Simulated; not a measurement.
## Run report: ScH$_{5}$, geometry relaxation (part 1 of 3)

System: ScH$_{5}$ (P6/mmm, 6 atoms in the cell).
Method: DFT, PBE, plane waves, PAW, no spin polarisation.

The structure was made by a generator, so it may or may not be a known phase. Some settings of this run were made unusual or wrong on purpose. Figures and captions count atoms from 1; the log counts them from 0 in places.

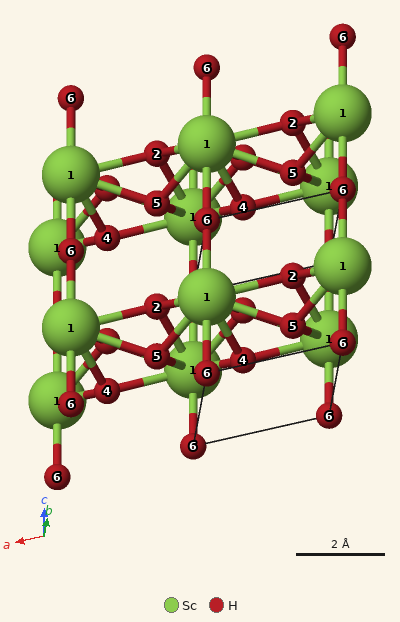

Fig. 1: The starting structure (ball-and-stick view of the cell of the calculation, repeated 2 × 1 × 2, seen at an oblique angle; atoms are numbered from 1 in the order of the input). An atom can appear more than once, as a periodic image.

**Input**
```yaml
crystal:
  lattice:
    - [3.4130894405, 0.0, 0.0]
    - [-1.7065447203, 2.9558221609, 0.0]
    - [0.0, 0.0, 3.9968098469]
  atoms:
    - { symbol: Sc, position: [0.0, 0.0, 0.5] }
    - { symbol: H, position: [0.3333333333, 0.6666666667, 0.6628536079] }
    - { symbol: H, position: [0.6666666667, 0.3333333333, 0.6628536079] }
    - { symbol: H, position: [0.6666666667, 0.3333333333, 0.3371463921] }
    - { symbol: H, position: [0.3333333333, 0.6666666667, 0.3371463921] }
    - { symbol: H, position: [0.0, 0.0, 0.0] }
basis:
  ecutwfc: 420
kpoints:
  mp_grid: { grid: [1, 1, 1] }
hamiltonian:
  xc: pbe
scf:
  occupations: { method: gaussian, width: 0.1 }
  max_iter: 100
output:
  forces: true
  eigenvalues: true
  stress: true
relax:
  adjacent_minimum: "off"
  f_tol: 0.01
  max_steps: 80
  cell: { stress_tol: 0.05 }
```

Launched with:
```bash
dft run input.yaml --threads 1 --pin off --max-ram 2560MiB --backend cpu --events-out ev --progress --plain --runs-dir out
```

**The program's output**
```
The last accepted step is kept in [file] (removed where the run ends without a failure and the disk answers)
Engine: dft, x86_64-unknown-linux-gnu
Pseudopotentials: kind: paw
Pseudopotential: Sc, paw, valence charge 11, recommended cutoff 420 eV (normal), Sc.paw
Pseudopotential: H, paw, valence charge 1, recommended cutoff 420 eV (normal), H.paw
Functional definition: PBE
  parameter kappa = 0.804
  parameter beta = 0.06672455060314922
  exchange = pbe_x(kappa = kappa, mu = beta*pi^2/3)
  correlation = pbe_c(beta = beta)
Crystal: 6 atoms, lattice volume = 40.322 Å³
Basis set: ecut = 420 eV, 793 PW (Γ), exchange–correlation on 48×48×54 points (8 copies of the dense FFT grid, shifted against one another)
Bands: 14, of which v1, the nominal top of the filled ones, is band 8 counted from 1 (7 counted from 0)
Symmetry: 24 space group operations
Space group: P6/mmm (ITA 191), of the structure as read, at distance tolerance 3.4e-5 Å
k-points: 1
Non-local potential: Sc, projectors of the file, l = 0: 3, l = 1: 2, l = 2: 3, l = 3: 1
Non-local potential: H, projectors of the file, l = 0: 2, l = 1: 1
PAW form: soft (Blöchl's): semilocal exchange-correlation on the pseudo side does not see the compensation charge
PAW one-centre angular grid: Sc, 590 points (default); XC on 64 Gauss nodes
PAW one-centre angular grid: H, 110 points (default); XC on 64 Gauss nodes
Initial density: superposition of atomic densities (neutral atoms: chi_scale 0, normalization atom), corrected by the library's trained network
Initial wavefunctions: pseudopotential atomic-orbital guess
Functional: x = pbe(κ = 0.804, μ = 0.2195149727645171), c = pbe(β = 0.06672455060314922)
SCF iter   1: F=—  HF=-2212.028858 eV  |F-HF|=—  |Δ(HF+E_count)|=         —  Δρ=6.40e-2  dr2=1.62e0  ethr=1.77e-3  ⟨swp⟩=5.0  Hψ=75  notcnv=0
preconditioner: auto → none  [insulator: Δε(μ)=2.403 eV  Ē_g=8.010 eV  σ=0.100 eV  W_gap=1.00  n_scr=8 (ndim 8)  ℏωp=16.5 eV  f_vac=0.000  D(μ)=0.00/eV (n_scr^D=0)  ε∞_Penn≈5.3]
SCF iter   2: F=—  HF=-2211.371672 eV  |F-HF|=—  |Δ(HF+E_count)|=   6.57e-1  Δρ=2.65e-2  dr2=2.31e-1  ethr=1.77e-3  ⟨swp⟩=2.0  Hψ=33  notcnv=0  defer=2
SCF iter   3: F=—  HF=-2211.287546 eV  |F-HF|=—  |Δ(HF+E_count)|=   8.41e-2  Δρ=4.16e-3  dr2=3.74e-3  ethr=1.44e-3  ⟨swp⟩=3.0  Hψ=33  notcnv=0  defer=2
SCF iter   4: F=—  HF=-2211.288396 eV  |F-HF|=—  |Δ(HF+E_count)|=   8.50e-4  Δρ=6.36e-4  dr2=5.76e-5  ethr=2.34e-5  ⟨swp⟩=3.0  Hψ=24  notcnv=0  defer=2
SCF iter   5: F=—  HF=-2211.288364 eV  |F-HF|=—  |Δ(HF+E_count)|=   3.20e-5  Δρ=4.20e-5  dr2=5.61e-7  ethr=3.60e-7  ⟨swp⟩=2.0  Hψ=15  notcnv=0  defer=2
SCF iter   6: F=-2211.288364 eV  HF=-2211.288364 eV  |F-HF|=6.00e-9  |Δ(HF+E_count)|=   3.64e-7  Δρ=4.55e-6  dr2=6.56e-9  ethr=6.25e-10  ⟨swp⟩=9.0  Hψ=75  notcnv=0
SCF 1 converged in 6 iterations: F = -2211.288364 eV  dr2 = 6.56e-9
  greatest PAW one-centre occupation: 0.999 electrons in one spin orbital (limit 2), on the Sc atom at site 0 (counted from 0), in its partial waves of l = 0
relax step   1: F+E_penalty+E_count = -2211.28836440 eV  Δ(F+E_penalty+E_count) = +0.000e0 eV  max|allowed force component| = 6.265e-1 eV/Å  Δτ_max = 0.0000 Å  P = +19.284 GPa  Ω = 40.322 Å³  (6 SCF iters, dr2 threshold 1.00e-7 eV, accepted)
Crystal: 6 atoms, lattice volume = 45.039 Å³
Basis set: ecut = 420 eV, 861 PW (Γ), exchange–correlation on 48×48×54 points (8 copies of the dense FFT grid, shifted against one another)
Initial density: handed on by an earlier stage of this run
Initial wavefunctions: those handed on with the density
SCF iter   1: F=—  HF=-2211.967992 eV  |F-HF|=—  |Δ(HF+E_count)|=         —  Δρ=7.37e-2  dr2=3.14e0  ethr=3.10e-3  ⟨swp⟩=5.0  Hψ=75  notcnv=0
preconditioner: auto → LDOS  [metal: Δε(μ)=0.053 eV  Ē_g=6.264 eV  σ=0.100 eV  W_gap=0.28  n_scr=8 (ndim 8)  ℏωp=15.6 eV  f_vac=0.023  D(μ)=28.88/eV (n_scr^D=938)  β→1.0]
SCF iter   2: F=—  HF=-2211.622802 eV  |F-HF|=—  |Δ(HF+E_count)|=   3.45e-1  Δρ=2.30e-2  dr2=2.27e-1  ethr=3.10e-3  ⟨swp⟩=2.0  Hψ=32  notcnv=0
preconditioner: auto → none  [insulator: Δε(μ)=0.208 eV  Ē_g=6.319 eV  σ=0.100 eV  W_gap=0.85  n_scr=8 (ndim 8)  ℏωp=15.6 eV  f_vac=0.001  D(μ)=10.72/eV (n_scr^D=224)  ε∞_Penn≈7.1  β→0.5]
SCF iter   3: F=—  HF=-2211.840145 eV  |F-HF|=—  |Δ(HF+E_count)|=   2.17e-1  Δρ=1.53e-2  dr2=9.99e-2  ethr=1.42e-3  ⟨swp⟩=2.0  Hψ=24  notcnv=0
SCF iter   4: F=—  HF=-2211.897824 eV  |F-HF|=—  |Δ(HF+E_count)|=   5.77e-2  Δρ=9.85e-3  dr2=5.89e-2  ethr=6.24e-4  ⟨swp⟩=2.0  Hψ=29  notcnv=0
SCF iter   5: F=—  HF=-2211.885625 eV  |F-HF|=—  |Δ(HF+E_count)|=   1.22e-2  Δρ=6.26e-3  dr2=2.61e-2  ethr=3.68e-4  ⟨swp⟩=2.0  Hψ=19  notcnv=0
SCF iter   6: F=—  HF=-2211.879129 eV  |F-HF|=—  |Δ(HF+E_count)|=   6.50e-3  Δρ=3.58e-3  dr2=8.06e-3  ethr=1.63e-4  ⟨swp⟩=1.0  Hψ=14  notcnv=0
SCF iter   7: F=—  HF=-2211.877153 eV  |F-HF|=—  |Δ(HF+E_count)|=   1.98e-3  Δρ=2.27e-4  dr2=3.72e-5  ethr=5.04e-5  ⟨swp⟩=1.0  Hψ=14  notcnv=0
SCF iter   8: F=—  HF=-2211.877002 eV  |F-HF|=—  |Δ(HF+E_count)|=   1.51e-4  Δρ=2.16e-4  dr2=2.89e-5  ethr=2.33e-7  ⟨swp⟩=2.0  Hψ=23  notcnv=0
SCF iter   9: F=—  HF=-2211.876998 eV  |F-HF|=—  |Δ(HF+E_count)|=   4.23e-6  Δρ=6.58e-5  dr2=2.62e-6  ethr=1.81e-7  ⟨swp⟩=1.0  Hψ=14  notcnv=0
SCF iter  10: F=-2211.876998 eV  HF=-2211.876998 eV  |F-HF|=2.73e-8  |Δ(HF+E_count)|=   4.31e-7  Δρ=7.25e-6  dr2=3.27e-8  ethr=3.75e-9  ⟨swp⟩=5.0  Hψ=52  notcnv=0
SCF 2 converged in 10 iterations: F = -2211.876998 eV  dr2 = 3.27e-8
relax step   2: F+E_penalty+E_count = -2211.87699770 eV  Δ(F+E_penalty+E_count) = -5.886e-1 eV  max|allowed force component| = 5.639e-1 eV/Å  Δτ_max = 0.0720 Å  P = +8.642 GPa  Ω = 45.039 Å³  energy of the carried Pulay correction = -7.365e-3 eV  (10 SCF iters, dr2 threshold 6.00e-7 eV, accepted)
[... from here on the SCF iterations and repeated set-up lines of each step are left out, up to the last step ...]
SCF 3 converged in 13 iterations: F = -2212.306026 eV  dr2 = 1.22e-7
relax step   3: F+E_penalty+E_count = -2212.30602567 eV  Δ(F+E_penalty+E_count) = -4.290e-1 eV  max|allowed force component| = 7.629e-1 eV/Å  Δτ_max = 0.0942 Å  P = +4.559 GPa  Ω = 48.683 Å³  energy of the carried Pulay correction = -1.252e-2 eV  (13 SCF iters, dr2 threshold 6.00e-7 eV, accepted)
SCF 4 converged in 14 iterations: F = -2212.313629 eV  dr2 = 1.23e-7
relax step   4: F+E_penalty+E_count = -2212.31362926 eV  Δ(F+E_penalty+E_count) = -7.604e-3 eV  max|allowed force component| = 4.241e0 eV/Å  Δτ_max = 0.1952 Å  P = +8.013 GPa  Ω = 53.328 Å³  energy of the carried Pulay correction = -1.853e-2 eV  (14 SCF iters, dr2 threshold 6.00e-7 eV, accepted)
SCF 5 converged in 16 iterations: F = -2212.490662 eV  dr2 = 1.52e-7
relax step   5: F+E_penalty+E_count = -2212.49066186 eV  Δ(F+E_penalty+E_count) = -1.770e-1 eV  max|allowed force component| = 8.819e-1 eV/Å  Δτ_max = 0.1548 Å  P = -0.532 GPa  Ω = 53.444 Å³  energy of the carried Pulay correction = -1.867e-2 eV  (16 SCF iters, dr2 threshold 6.00e-7 eV, accepted)
SCF 6 converged in 16 iterations: F = -2212.642233 eV  dr2 = 2.03e-11
relax step   6: F+E_penalty+E_count = -2212.64223321 eV  Δ(F+E_penalty+E_count) = -1.516e-1 eV  max|allowed force component| = 8.924e-1 eV/Å  Δτ_max = 0.0322 Å  P = +0.480 GPa  Ω = 53.347 Å³  energy of the carried Pulay correction = -1.855e-2 eV  (16 SCF iters, accepted)
SCF 7 converged in 14 iterations: F = -2212.764917 eV  dr2 = 3.17e-11
relax step   7: F+E_penalty+E_count = -2212.76491743 eV  Δ(F+E_penalty+E_count) = -1.227e-1 eV  max|allowed force component| = 7.040e-1 eV/Å  Δτ_max = 0.0293 Å  P = +0.457 GPa  Ω = 54.319 Å³  energy of the carried Pulay correction = -1.973e-2 eV  (14 SCF iters, accepted)
SCF 8 converged in 15 iterations: F = -2212.907137 eV  dr2 = 5.13e-11
relax step   8: F+E_penalty+E_count = -2212.90713694 eV  Δ(F+E_penalty+E_count) = -1.422e-1 eV  max|allowed force component| = 4.531e-1 eV/Å  Δτ_max = 0.0178 Å  P = +0.090 GPa  Ω = 55.015 Å³  energy of the carried Pulay correction = -2.056e-2 eV  (15 SCF iters, accepted)
SCF 9 converged in 8 iterations: F = -2211.428827 eV  dr2 = 2.62e-11
relax step   9: F+E_penalty+E_count = -2211.42882679 eV  Δ(F+E_penalty+E_count) = +1.478e0 eV  max|allowed force component| = 1.223e1 eV/Å  Δτ_max = 0.0958 Å  P = +9.119 GPa  Ω = 56.535 Å³  energy of the carried Pulay correction = -2.234e-2 eV  (8 SCF iters, rejected (line search))
SCF 10 converged in 11 iterations: F = -2212.990832 eV  dr2 = 1.76e-11
relax step  10: F+E_penalty+E_count = -2212.99083238 eV  Δ(F+E_penalty+E_count) = -8.370e-2 eV  max|allowed force component| = 5.992e-1 eV/Å  Δτ_max = 0.0013 Å  P = -1.321 GPa  Ω = 56.129 Å³  energy of the carried Pulay correction = -2.187e-2 eV  (11 SCF iters, accepted)
SCF 11 converged in 11 iterations: F = -2213.149037 eV  dr2 = 2.47e-12
relax step  11: F+E_penalty+E_count = -2213.14903693 eV  Δ(F+E_penalty+E_count) = -1.582e-1 eV  max|allowed force component| = 5.197e-1 eV/Å  Δτ_max = 0.0050 Å  P = -2.058 GPa  Ω = 56.210 Å³  energy of the carried Pulay correction = -2.196e-2 eV  (11 SCF iters, accepted)
SCF 12 converged in 7 iterations: F = -2213.392121 eV  dr2 = 1.40e-11
relax step  12: F+E_penalty+E_count = -2213.39212119 eV  Δ(F+E_penalty+E_count) = -2.431e-1 eV  max|allowed force component| = 4.390e-1 eV/Å  Δτ_max = 0.0028 Å  P = -1.943 GPa  Ω = 56.201 Å³  energy of the carried Pulay correction = -2.195e-2 eV  (7 SCF iters, accepted)
SCF 13 converged in 7 iterations: F = -2213.689609 eV  dr2 = 3.60e-11
relax step  13: F+E_penalty+E_count = -2213.68960899 eV  Δ(F+E_penalty+E_count) = -2.975e-1 eV  max|allowed force component| = 9.454e-1 eV/Å  Δτ_max = 0.0148 Å  P = -1.620 GPa  Ω = 54.769 Å³  energy of the carried Pulay correction = -2.027e-2 eV  (7 SCF iters, accepted)
SCF 14 converged in 8 iterations: F = -2214.023060 eV  dr2 = 1.46e-13
relax step  14: F+E_penalty+E_count = -2214.02305990 eV  Δ(F+E_penalty+E_count) = -3.335e-1 eV  max|allowed force component| = 1.400e0 eV/Å  Δτ_max = 0.0180 Å  P = -1.299 GPa  Ω = 53.281 Å³  energy of the carried Pulay correction = -1.847e-2 eV  (8 SCF iters, accepted)
SCF 15 converged in 8 iterations: F = -2214.391587 eV  dr2 = 9.07e-13
relax step  15: F+E_penalty+E_count = -2214.39158689 eV  Δ(F+E_penalty+E_count) = -3.685e-1 eV  max|allowed force component| = 1.904e0 eV/Å  Δτ_max = 0.0205 Å  P = -0.791 GPa  Ω = 51.720 Å³  energy of the carried Pulay correction = -1.652e-2 eV  (8 SCF iters, accepted)
SCF 16 converged in 8 iterations: F = -2214.779426 eV  dr2 = 2.18e-12
relax step  16: F+E_penalty+E_count = -2214.77942610 eV  Δ(F+E_penalty+E_count) = -3.878e-1 eV  max|allowed force component| = 2.510e0 eV/Å  Δτ_max = 0.0230 Å  P = +0.102 GPa  Ω = 50.106 Å³  energy of the carried Pulay correction = -1.443e-2 eV  (8 SCF iters, accepted)
SCF 17 converged in 8 iterations: F = -2215.274705 eV  dr2 = 4.30e-13
relax step  17: F+E_penalty+E_count = -2215.27470526 eV  Δ(F+E_penalty+E_count) = -4.953e-1 eV  max|allowed force component| = 2.252e0 eV/Å  Δτ_max = 0.0416 Å  P = +0.322 GPa  Ω = 48.312 Å³  energy of the carried Pulay correction = -1.202e-2 eV  (8 SCF iters, accepted)
SCF 18 converged in 8 iterations: F = -2215.768869 eV  dr2 = 2.91e-12
relax step  18: F+E_penalty+E_count = -2215.76886869 eV  Δ(F+E_penalty+E_count) = -4.942e-1 eV  max|allowed force component| = 1.817e0 eV/Å  Δτ_max = 0.0583 Å  P = +0.588 GPa  Ω = 46.719 Å³  energy of the carried Pulay correction = -9.797e-3 eV  (8 SCF iters, accepted)
SCF 19 converged in 8 iterations: F = -2216.148960 eV  dr2 = 3.11e-12
relax step  19: F+E_penalty+E_count = -2216.14896040 eV  Δ(F+E_penalty+E_count) = -3.801e-1 eV  max|allowed force component| = 8.587e-1 eV/Å  Δτ_max = 0.0984 Å  P = +1.601 GPa  Ω = 44.479 Å³  energy of the carried Pulay correction = -6.534e-3 eV  (8 SCF iters, accepted)
SCF 20 converged in 8 iterations: F = -2216.168021 eV  dr2 = 7.55e-12
relax step  20: F+E_penalty+E_count = -2216.16802114 eV  Δ(F+E_penalty+E_count) = -1.906e-2 eV  max|allowed force component| = 4.385e-1 eV/Å  Δτ_max = 0.2000 Å  P = -3.201 GPa  Ω = 43.871 Å³  energy of the carried Pulay correction = -5.619e-3 eV  (8 SCF iters, accepted)
SCF 21 converged in 8 iterations: F = -2215.978128 eV  dr2 = 2.32e-13
relax step  21: F+E_penalty+E_count = -2215.97812809 eV  Δ(F+E_penalty+E_count) = +1.899e-1 eV  max|allowed force component| = 1.651e-1 eV/Å  Δτ_max = 0.0499 Å  P = +9.204 GPa  Ω = 40.979 Å³  energy of the carried Pulay correction = -1.078e-3 eV  (8 SCF iters, rejected (line search))
SCF 22 converged in 8 iterations: F = -2216.234815 eV  dr2 = 1.14e-12
relax step  22: F+E_penalty+E_count = -2216.23481490 eV  Δ(F+E_penalty+E_count) = -6.679e-2 eV  max|allowed force component| = 1.432e-1 eV/Å  Δτ_max = 0.0579 Å  P = -0.313 GPa  Ω = 43.596 Å³  energy of the carried Pulay correction = -5.200e-3 eV  (8 SCF iters, accepted)
SCF 23 converged in 7 iterations: F = -2216.240705 eV  dr2 = 2.78e-11
relax step  23: F+E_penalty+E_count = -2216.24070509 eV  Δ(F+E_penalty+E_count) = -5.890e-3 eV  max|allowed force component| = 7.096e-3 eV/Å  Δτ_max = 0.0376 Å  P = +0.035 GPa  Ω = 43.834 Å³  energy of the carried Pulay correction = -5.562e-3 eV  (7 SCF iters, accepted)
SCF 24 converged in 6 iterations: F = -2216.240709 eV  dr2 = 3.56e-12
relax step  24: F+E_penalty+E_count = -2216.24070906 eV  Δ(F+E_penalty+E_count) = -3.972e-6 eV  max|allowed force component| = 2.540e-4 eV/Å  Δτ_max = 0.0010 Å  P = -0.001 GPa  Ω = 43.837 Å³  energy of the carried Pulay correction = -5.566e-3 eV  (6 SCF iters, accepted)
SCF 25 converged in 8 iterations: F = -2216.484211 eV  dr2 = 2.88e-13
relax step  25: F+E_penalty+E_count = -2216.48421109 eV  Δ(F+E_penalty+E_count) = -2.435e-1 eV  max|allowed force component| = 4.969e-2 eV/Å  Δτ_max = 0.0000 Å  P = +4.260 GPa  Ω = 43.837 Å³  stress off target by 6.94e0 GPa  SCF on the basis re-selected at this cell (its energy is not comparable with the rows above)  (8 SCF iters)
SCF 26 converged in 7 iterations: F = -2216.572652 eV  dr2 = 1.74e-11
```

Run time: the run behind this (6 atoms in its input) took 35 s of wall time on one thread of Intel Xeon at 2.5 GHz (Skylake/Cascade Lake), with a peak memory of 0.3 GiB. The host was shared, and the program was a development build.
